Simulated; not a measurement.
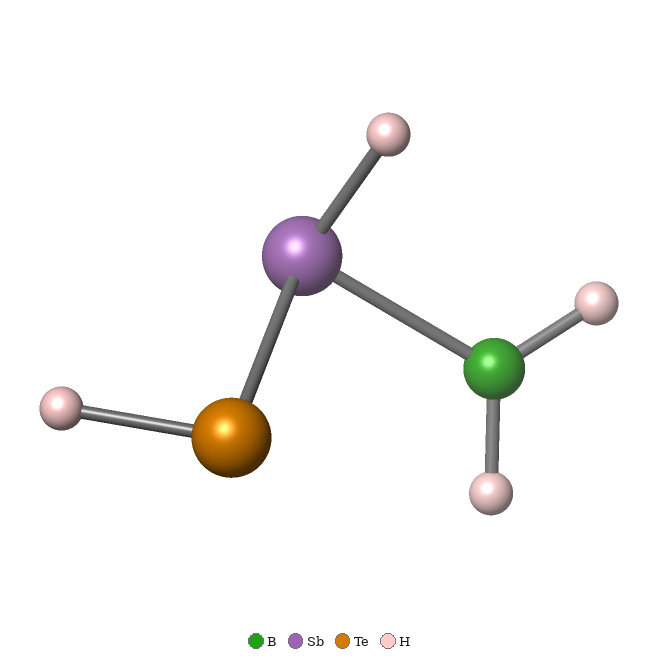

The picture shows the input geometry.

The calculation was set up as follows.

```yaml
crystal:
  periodic: [false, false, false]
  atoms:
    - {symbol: B, position_ang: [-1.289830, 0.529940, -0.716089]}
    - {symbol: Sb, position_ang: [-0.089670, 0.062073, 1.076348]}
    - {symbol: Te, position_ang: [1.915258, -1.262384, -0.261087]}
    - {symbol: H, position_ang: [-1.500048, -0.322061, -1.523455]}
    - {symbol: H, position_ang: [-1.815189, 1.597697, -0.808721]}
    - {symbol: H, position_ang: [0.664051, 1.590639, 1.153021]}
    - {symbol: H, position_ang: [2.176627, -2.264006, 1.034284]}
basis:
  gaussian: {orbitals: def2-SVP}
hamiltonian: {xc: {name: revPBE}, dispersion: d3bjatm}
md: {timestep: 1 fs, n_steps: 50, ensemble: nvt_langevin, temperature: 500, initial_velocities: maxwell_boltzmann, friction: 0.01, seed: 438}
```

Command:

```sh
dft run in.yaml --threads 2 --pin off --events-out ev --progress --plain --max-ram 4352MiB
```

What the program printed (its end):

```
mean field -14572.93455964 eV, -535.5454671770 hartree, gradient 1.6e-5 eV, S^2 0.000000; 1 other end points of the search recorded, 0 dependent functions left out
the calculation of the forces begins
reference -14572.93460302 eV, -535.5454687713 hartree; 28, 28 occupied and 58, 58 virtual orbitals, 1022 factors
md step    50: t =    50.00 fs  T =   339.7 K  F+E_penalty+E_count = -14573.32892750 eV  E_kin = 0.307335 eV  (27 SCF iters, 3 dispersion substeps)
Total energy: -14573.32897089 eV, -535.5599615229 hartree
Atom 0 at    -1.552050     0.545064    -0.576867 Å, force    -1.405359    -0.308171    -2.461832 eV/Å
Atom 1 at    -0.188301     0.067013     1.020182 Å, force     1.113157    -0.286122     0.741579 eV/Å
Atom 2 at     2.014590    -1.316924    -0.203195 Å, force    -0.474559     0.126897     0.083797 eV/Å
Atom 3 at    -1.513858    -0.191546    -1.660736 Å, force    -0.049703     0.829031     1.349963 eV/Å
Atom 4 at    -2.583595     1.291164    -0.515309 Å, force     1.051452    -0.427651     0.197026 eV/Å
Atom 5 at     0.792714     1.491788     0.999175 Å, force    -0.339516     0.195818     0.096905 eV/Å
Atom 6 at     1.888295    -2.357145     1.108840 Å, force     0.104528    -0.129801    -0.007438 eV/Å
Dipole moment:    -0.158973     0.120089     0.126702 e Å
```

The run converged.

Run time: the run behind this (7 atoms in its input) took 63 s on 2 threads of Arm Neoverse V2. The host was shared, so the time is rough. The program was a development build.
